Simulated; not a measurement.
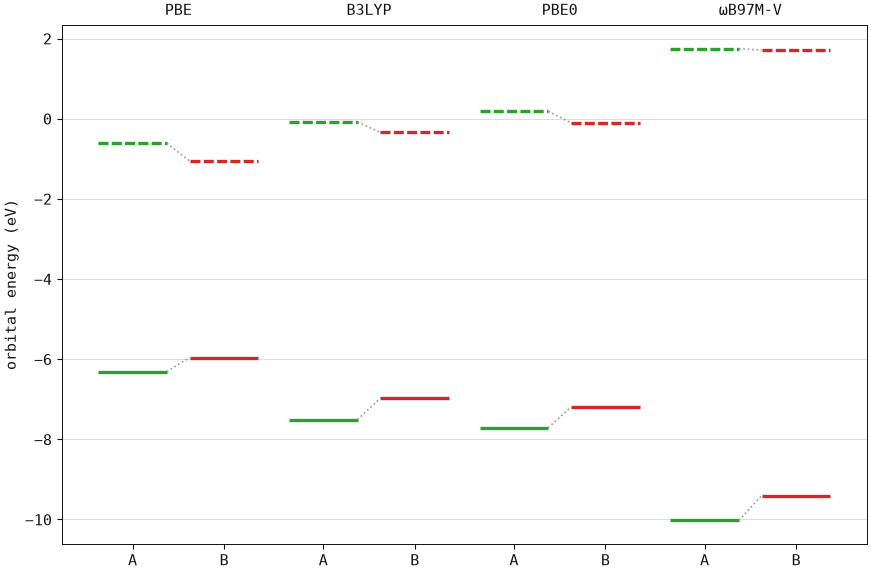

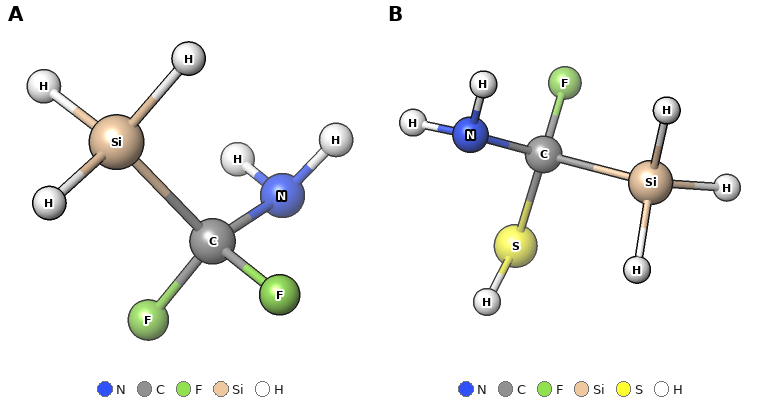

One change: A, CH₅F₂NSi (SMILES NC(F)(F)[SiH3]), becomes B, CH₆FNSSi (SMILES N[C@@](F)([SiH3])S). F on C is replaced by SH. HOMO (solid) and LUMO (dashed) computed in def2-TZVPP at PBE0-D4/def2-TZVP geometries, both minima by their frequencies, gas phase. Empty levels above zero depend strongly on the basis.

### What does the change do to HOMO and LUMO?

PBE: the HOMO rises by 0.35 eV, the LUMO falls by 0.44 eV, and the separation goes from 5.70 to 4.90 eV. B3LYP: the HOMO rises by 0.54 eV, the LUMO falls by 0.26 eV, and the separation goes from 7.43 to 6.63 eV. PBE0: the HOMO rises by 0.52 eV, the LUMO falls by 0.29 eV, and the separation goes from 7.90 to 7.09 eV. ωB97M-V: the HOMO rises by 0.62 eV, the LUMO falls by 0.03 eV, and the separation goes from 11.77 to 11.12 eV.

### Do the functionals agree on the effect?

They agree on the direction for both levels; the HOMO shift lies between 0.35 and 0.62 eV and the LUMO shift between −0.44 and −0.03 eV, while the separations themselves differ by up to 6.2 eV between functionals.
